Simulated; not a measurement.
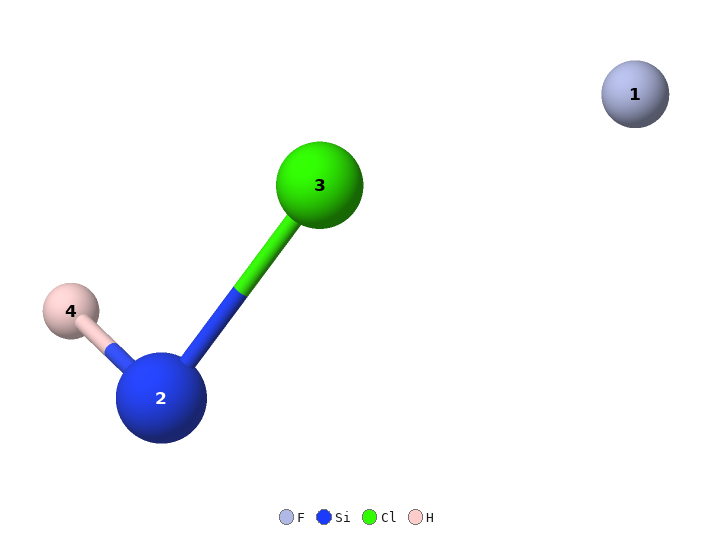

Atoms carry their numbers in the input. State: charge −1, singlet. Computed geometry: PBE0-D4/def2-TZVPD optimisation. No frequency run is at hand to confirm it as a minimum.

Which atoms are bonded, and how long are the bonds?

```tsv
bond	length (Å)
Si2–Cl3	2.030
Si2–H4	1.544
```

Cost: the PBE0-D4/def2-TZVPD run behind this (4 atoms in its input) took 12 s on 2 threads of Arm Neoverse V1. The host was shared, and the program was a development build.
